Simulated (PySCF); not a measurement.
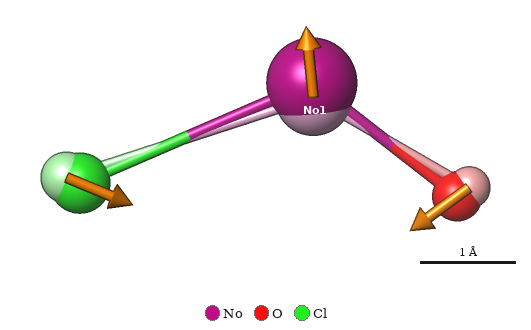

This is a relaxation of NoOCl (charge −1). The starting structure is drawn faded, the final one solid; orange arrows show the displacements, 5 times their true length. The two geometries are superimposed by the best rigid fit.

Style: ball-and-stick. Shown at a tilt.

Theory: PySCF 2.14.0, RKS PBE0, No Stuttgart RSC 1997 with ECP60, O def2-SVP, Cl def2-SVP; non-relativistic Hamiltonian with scalar-relativistic core potentials; density fitting. Settings: symmetry kept (Cs).

Describe the change and its energy.

The energy falls by 0.105 eV in 6 geometry steps. The largest force component goes from 1.4 to 0.0051 eV/Å. The O atom moves most after the best rigid fit: 0.16 Å. By element the largest moves are O 0.16 Å, Cl 0.15 Å, No 0.15 Å. Some distances before and after: Cl–No 2.732 → 2.659 Å, No–O 1.908 → 1.954 Å. Among the angles between lasting bonds that change: O–No–Cl 131.8° → 118.5°. The run took 42 s on 2 threads of Arm Neoverse V1 (shared host), peak memory 0.69 GiB.

Limits of the set-up: the basis has no diffuse functions, which an anion needs.
